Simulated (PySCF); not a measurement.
## Electronic structure of C2H5N3SSi2 in real space

```xyz
13

N    -2.8942    0.7695   -1.6717
C    -2.3372    0.7079   -0.6719
Si   -1.3481    0.5803    0.9062
Si    0.7409   -0.1148    0.1711
N     0.5795   -1.0301   -1.2712
S     1.8569   -1.3790    1.5356
C     1.8982    1.3584    0.0369
N     2.5768    2.2769   -0.0500
H    -1.3798    1.9201    1.4930
H    -2.0790   -0.3734    1.7453
H     1.3490   -1.5728   -1.6334
H    -0.0211   -0.7174   -2.0165
H     1.0536   -2.4250    1.4088
```

Geometry: GFN2-xTB.

These are results of PBE0/pcSseg-1, SCF density, gas phase, non-relativistic (PySCF), not measurements.

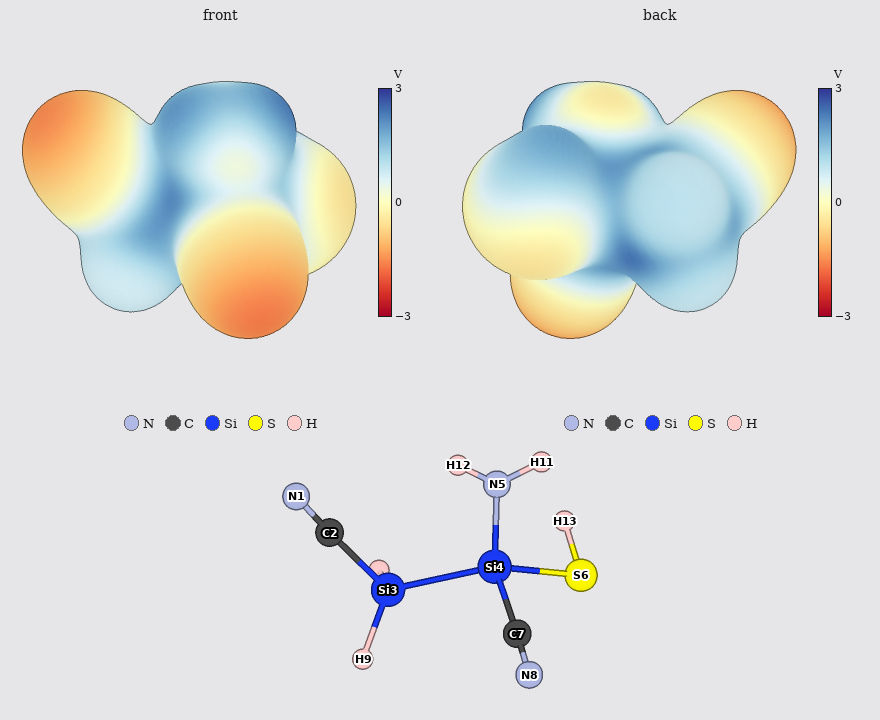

Figure 1. The electrostatic potential painted on the density surface at 0.002 e/bohr³, seen from the front and from behind; red is negative and blue positive. The bare structure is drawn below in the same view.

Q: Describe the electrostatic potential map.

A: The most negative region (about −1.6 V) lies over N8, the most positive (about +2.2 V) over Si3 and H11. N8 is a likely acceptor of a hydrogen bond.

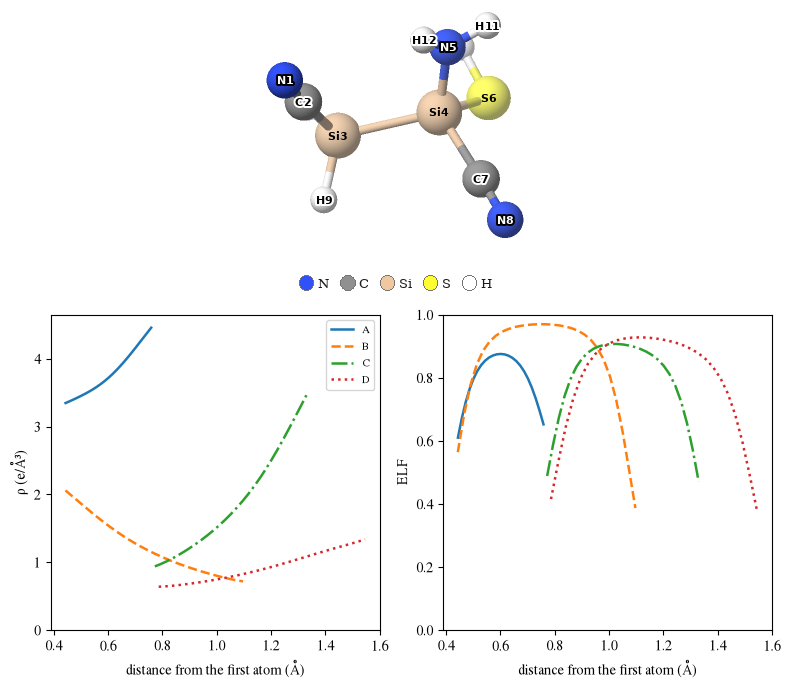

Figure 2. Total electron density and electron localisation function along straight lines between neighbouring atoms. The curves leave out the atomic cores. The structure is drawn too.

Q: Which curve belongs to which contact (C–N, C–Si, Si–N and Si–S)? The first atom named is at distance zero.

A: Curve A: C–N (1.15 Å): ρ at the midpoint is about 3.6 e/Å³; the ELF peaks at about 0.90 between the atoms (a short, multiple covalent bond). Curve B: C–Si (1.87 Å): ρ at the midpoint is about 0.88 e/Å³; the ELF peaks at about 1 between the atoms; a shared electron pair. Curve C: Si–N (1.72 Å): ρ at the midpoint is about 1.1 e/Å³; the ELF peaks at about 0.90 between the atoms (a shared but strongly polarised pair). Curve D: Si–S (2.17 Å): ρ is about 0.81 e/Å³ halfway; the ELF peaks at about 0.95 between the atoms, as expected for a shared electron pair.

Time and hardware: the PBE0/pcSseg-1 NMR shielding run behind this (13 atoms in its input) took 46 s of wall time on one thread of Arm Neoverse V1, with a peak memory of 0.87 GiB. The host was shared with other jobs.
